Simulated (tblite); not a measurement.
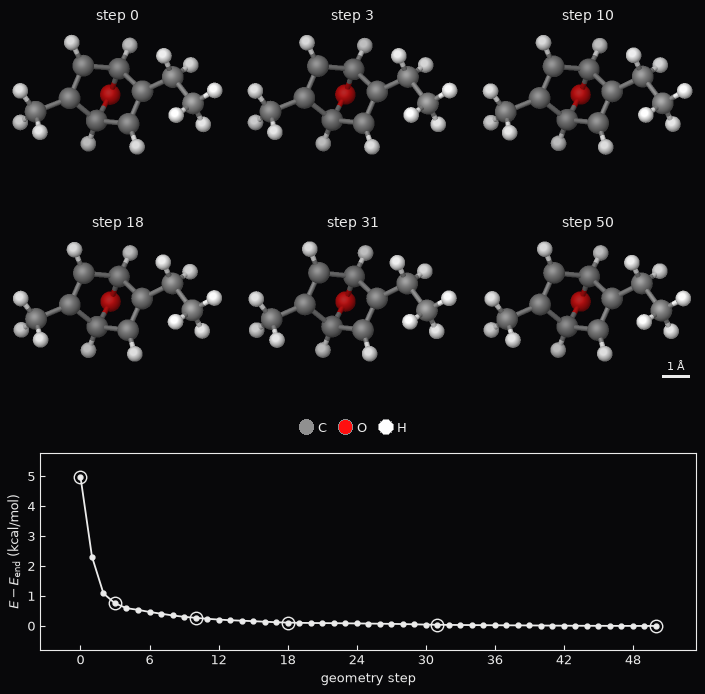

Frames of a relaxation of C9H12O, marked on the history of the run. A ball-and-stick model, seen at a tilt.

All numbers below come from GFN2-xTB geometry optimisation, gas phase (tblite). 

Q: What happens along the run?

A: The largest moves after the best rigid fit, 0.12 Å, are those of H atoms. Largest moves by element: H 0.12 Å, C 0.10 Å, O 0.07 Å. Some distances before and after: C–O 1.461 → 1.421 Å, C–C 1.503 → 1.540 Å, C–C 1.359 → 1.327 Å, C–C 1.522 → 1.542 Å. Bond angles that change, for instance: C–C–C 110.5° → 105.1°, C–C–C 110.0° → 105.2°, C–C–H 127.2° → 131.1°. The energy falls by 4.99 kcal/mol in 50 geometry steps. The run took 2.6 s on 1 thread of Intel(R) Xeon(R) Processor @ 2.50GHz, on a shared host. From step 0 to 3: a C atom moves most (0.05 Å), energy −4.23 kcal/mol. From step 3 to 10: an H atom moves most (0.06 Å), energy −0.49 kcal/mol. From step 10 to 18: an H atom moves most (0.05 Å), energy −0.16 kcal/mol. From step 18 to 31: an H atom moves most (0.06 Å), energy −0.07 kcal/mol. From step 31 to 50: an H atom moves most (0.05 Å), energy −0.04 kcal/mol.
